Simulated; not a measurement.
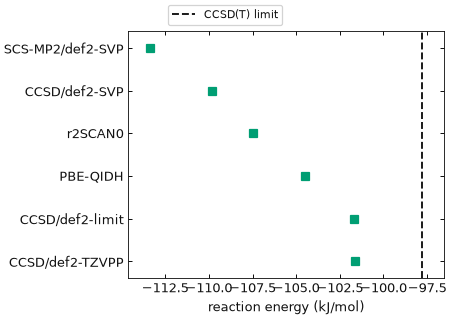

Electronic reaction energy of CH₇B₂NOS (CNBB(O)S) + NH₃ (N) → CH₇BN₂ (CNBN) + BH₃SO (OBS) (SMILES in brackets) at several levels (functionals in def2-TZVPP unless a basis is named), isolated molecules at PBE0-D4 triple-zeta geometries, minima by their frequencies, no zero-point or thermal terms. The line is frozen-core CCSD(T) at the basis limit (MP2 extrapolated from triple and quadruple zeta, plus CCSD(T) less MP2 in a smaller set). PBE-QIDH holds a correlation term that converges slowly with the basis, so part of the distance to the limit is basis error. No dispersion term is added to PBE-QIDH. The distance of SCS-MP2/def2-SVP, CCSD/def2-SVP and CCSD/def2-TZVPP to the limit includes basis error.

Which level comes closest to the line (CCSD(T) limit), and which misses most?

Answer. Closest CCSD/def2-TZVPP (−101.6 kJ/mol) and CCSD/def2-limit (−101.7 kJ/mol), against −97.8 kJ/mol; farthest SCS-MP2/def2-SVP (−113.4 kJ/mol).

What do zero-point energy and temperature add?

Answer. Zero-point change 0.1 kJ/mol; at 298.15 K and 1 bar the CCSD(T) limit plus thermal terms gives an enthalpy of reaction of −100.8 and a free energy of −104.0 kJ/mol (harmonic PBE0-D4 modes, ideal gas).

Note: one conformer of each flexible molecule.
